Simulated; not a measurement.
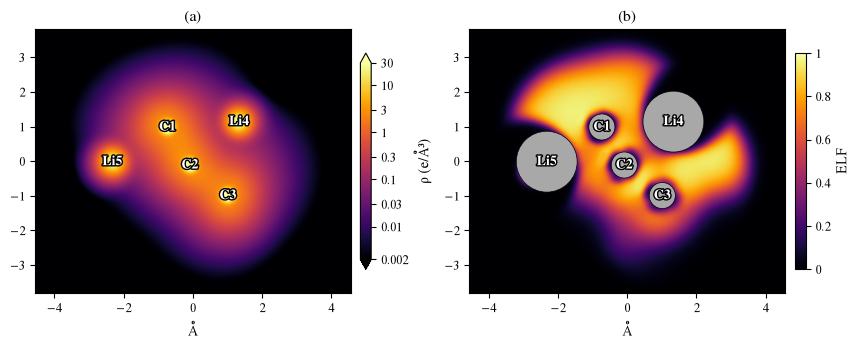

*C3H2Li2. (a) total electron density; (b) electron localisation function on the plane of atoms C3, C2 and Li4. Grey discs cover the atomic cores in the ELF map.*

Geometry: B3LYP-D3(BJ)/def2-SVP.

Computed with isolated molecule in a Gaussian basis; Kohn-Sham density functional theory, functional PBE0.

```yaml
atoms:
  - { symbol: C, position_ang: [-1.9111, 1.0360, 0.9365] }
  - { symbol: C, position_ang: [-1.4096, 0.0481, 0.3039] }
  - { symbol: C, position_ang: [-1.0068, -1.2728, 0.0308] }
  - { symbol: Li, position_ang: [-1.9792, -0.7980, 1.8998] }
  - { symbol: Li, position_ang: [-1.4564, 2.1319, -0.5239] }
  - { symbol: H, position_ang: [-1.5615, -1.8320, -0.7360] }
  - { symbol: H, position_ang: [0.0703, -1.4922, 0.0265] }
```

**Interpret the plot.**

- The section cuts through C and Li sites.
- C–C (1.28 Å): ρ is about 2.5 e/Å³ halfway; the ELF peaks at about 0.85 between the atoms; a short, multiple covalent bond.
- C–Li (1.88 Å): the density is about 0.47 e/Å³ at the midpoint; the ELF peaks at about 0.80 in the valence shell of C, 0.8 Å from its nucleus, and is about 0.70 at the midpoint.
- C–C (1.41 Å): ρ is about 2 e/Å³ halfway; the ELF peaks at about 0.95 between the atoms; a covalent bond.
- C–Li (2.07 Å): ρ at the midpoint is about 0.43 e/Å³; the ELF peaks at about 0.80 in the valence shell of C, 0.7 Å from its nucleus, and is about 0.70 at the midpoint.
- C–Li (2.16 Å): ρ is about 0.38 e/Å³ halfway; the ELF peaks at about 0.85 in the valence shell of C, 0.8 Å from its nucleus, and is about 0.70 at the midpoint.

Timing: the run behind this (7 atoms in its input) needed 3.3 s (wall time) on one thread of Intel Xeon 6975P-C (Granite Rapids). The command was `dft run input.yaml --threads 1 --pin off --max-ram 2610MiB --events-out events.jsonl --progress --plain --runs-dir runs`. The host was shared with other jobs. The program was a development build.
